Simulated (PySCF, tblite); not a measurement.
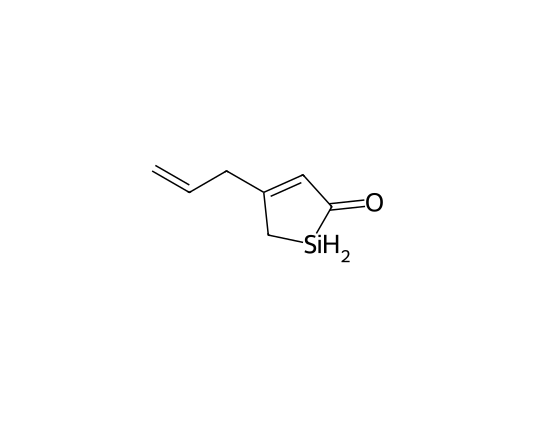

A structural formula.

Write the SMILES.

C=CCC1=CC(=O)[SiH2]C1

What is the molecular formula?

C7H10OSi.

An optimisation with GFN2-xTB gave a structure of which point group?

C1. Other conformers may differ.

More results for the same structure follow; atom numbers are the same in all pictures, views and colours differ. Computed geometry: GFN2-xTB optimisation. A GFN2-xTB frequency run at this geometry shows a minimum.

**Shape**

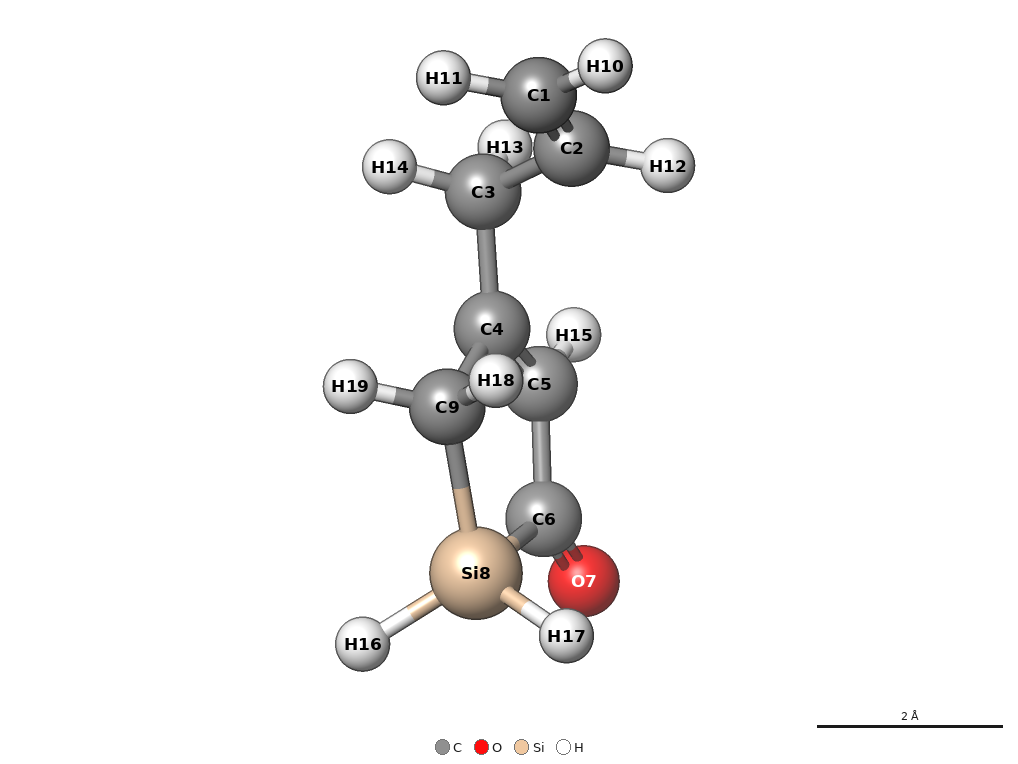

A GFN2-xTB frequency run at this geometry shows a minimum.

Describe the coordination of atom 4.

C4 has 3 neighbours (C3 at 1.50, C5 at 1.34, C9 at 1.50 Å); the arrangement is trigonal planar.

What is the geometry at C5?

C5 has 3 neighbours (C4 at 1.34, C6 at 1.46, H15 at 1.08 Å); the arrangement is trigonal planar.

How are the neighbours of atom 1 arranged?

C1 has 3 neighbours (C2 at 1.32, H10 at 1.08, H11 at 1.08 Å); the arrangement is trigonal planar.

Describe the coordination of atom 9.

C9 has 4 neighbours (C4 at 1.50, Si8 at 1.91, H18 at 1.09, H19 at 1.09 Å); the arrangement is tetrahedral.

What is the dihedral angle C5–C6–Si8–C9?

0° in size, that is syn (eclipsed).

**NMR shielding**

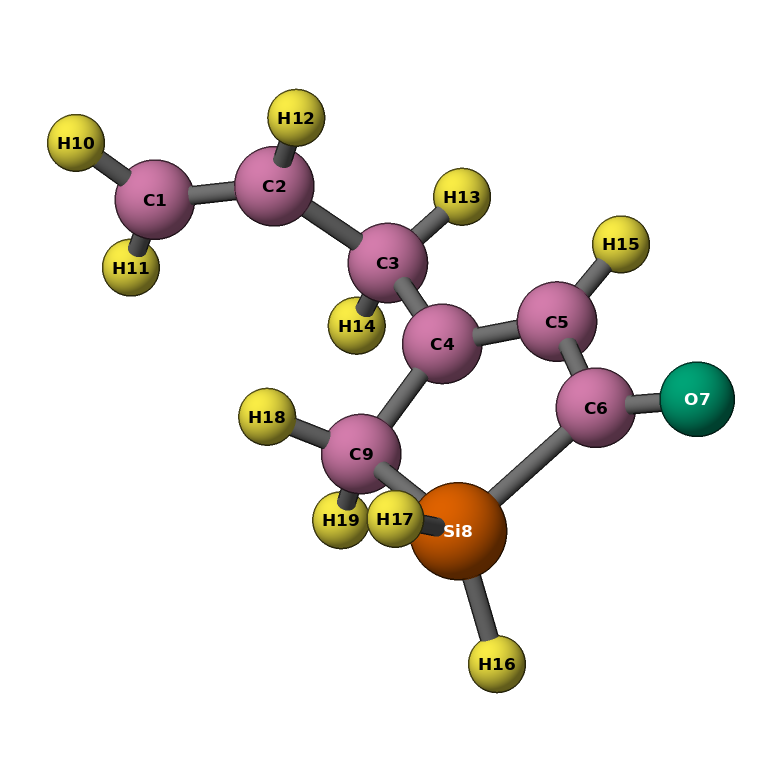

A GFN2-xTB frequency run at this geometry shows a minimum. Level of theory: GIAO PBE0/pcSseg-1 NMR shielding, non-relativistic, gas phase (PySCF 2.14.0). Principal shieldings σ11 ≤ σ22 ≤ σ33, span Ω = σ33 − σ11, skew κ = 3(σiso − σ22)/Ω.

Give the shielding tensors of the Si atoms.

```csv
atom,σ11,σ22,σ33,σiso,Ω,κ
Si8,380.7,401.7,483.4,422.0,102.7,0.59
```

Shieldings and span in ppm.

**Dipole moment**

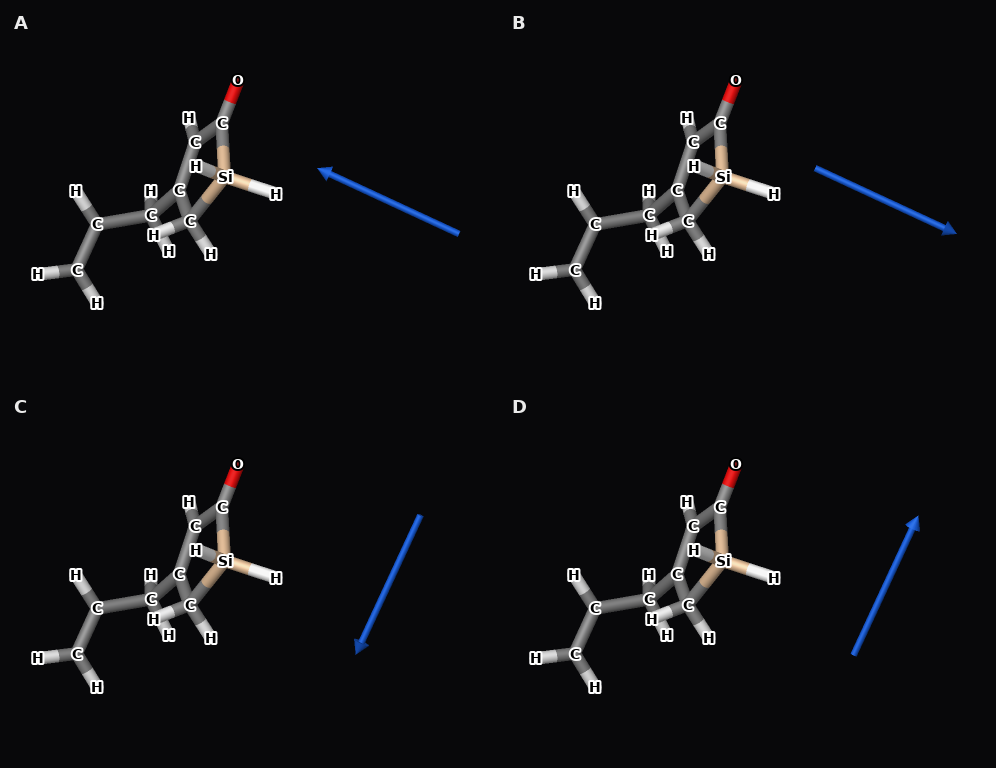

The same molecule four times, each with an arrow. A GFN2-xTB frequency run at this geometry shows a minimum. Properties computed with PBE0/pcSseg-1, gas phase (PySCF 2.14.0).

Which arrow points along the dipole moment, from the negative to the positive end?

C. The dipole moment is 4.16 D.

**Quadrupole coupling**

A GFN2-xTB frequency run at this geometry shows a minimum. Electric field gradients from the ground-state density, PBE0/pcSseg-1 (PySCF 2.14.0), non-relativistic apart from any core potentials.

Give the largest field-gradient component, the quadrupole coupling constant and the asymmetry for 17O at O7 (Q = −25.6 mb).

```tsv
atom	V_zz (a.u.)	e²qQ/h (MHz)	η
O7	−2.032	12.22	0.48
```

The geometry is semi-empirical. Around Si such bond lengths and angles can be off by a tenth of an ångström or more and by several degrees, and values that hang on the shape move with them.

Wall-clock times with 19 atoms in the input: PBE0/pcSseg-1 NMR shielding in PySCF, 35 s, on one thread of Intel Xeon 6975P-C. The times give a sense of scale. The hosts were shared, so the times are rough.
